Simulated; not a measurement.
**Run report: PH2 (charge +1), single-point calculation**

PH2, charge +1, computed with HF/def2-TZVPP, RHF.

The geometry was optimised with r2SCAN/def2-SVP.

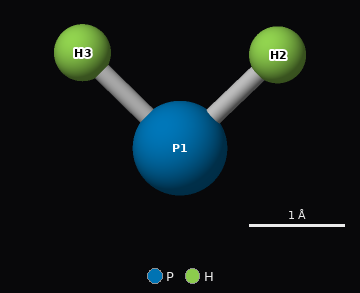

Figure 1. The structure (ball-and-stick view, seen at a tilt; atoms are numbered from 1 in the order of the input). Bond lengths as drawn: H–P 1.44 Å.

**Input**
```yaml
crystal:
  periodic: [false, false, false]
  atoms:
    - {symbol: P, position_ang: [0.529397, -0.311528, 0.260011]}
    - {symbol: H, position_ang: [0.117026, 1.062593, 0.179268]}
    - {symbol: H, position_ang: [-0.646423, -0.751065, -0.439289]}
basis:
  gaussian: {orbitals: def2-TZVPP}
total_charge: 1
magnetization: {spin_polarized: false}
hamiltonian: {xc: hf}
```

Launched with:
```bash
dft run job.yaml --threads 1 --pin off --max-ram 3480MiB --events-out events.jsonl --progress --plain --runs-dir runs
```

**Log**
```
Functional definition: HF
  name "HF"
  exchange = exact_x
  correlation = 0
460 factors; their error is unknown
mean field evaluation 1: about -9293.4243 eV, gradient 8.6e0 eV
mean field evaluation 2: about -9293.6878 eV, gradient 2.3e0 eV
mean field evaluation 4: about -9293.7194 eV, gradient 1.5e-1 eV
mean field evaluation 8: about -9293.7620 eV, gradient 3.2e-5 eV
mean field -9293.76198886 eV, -341.5394535526 hartree, gradient 3.2e-5 eV, S^2 0.000000; 0 other end points of the search recorded, 0 dependent functions left out
reference -9293.76198886 eV, -341.5394535526 hartree; 8, 8 occupied and 62, 62 virtual orbitals, 460 factors
Total energy: -9293.76198886 eV, -341.5394535526 hartree
```

**Summary**

```tsv
quantity	value
outcome	converged
total energy	−341.539454 hartree
basis functions	70
SCF solution under orbital rotations	stable
hardware	1 thread of Arm Neoverse V1, 112 GiB of memory available, shared host
peak memory	0.083 GiB
```

The run behind this (3 atoms in its input) took 0.18 s of wall time on one thread of Arm Neoverse V1. The machine was shared, so the time is rough. The program was a development build.
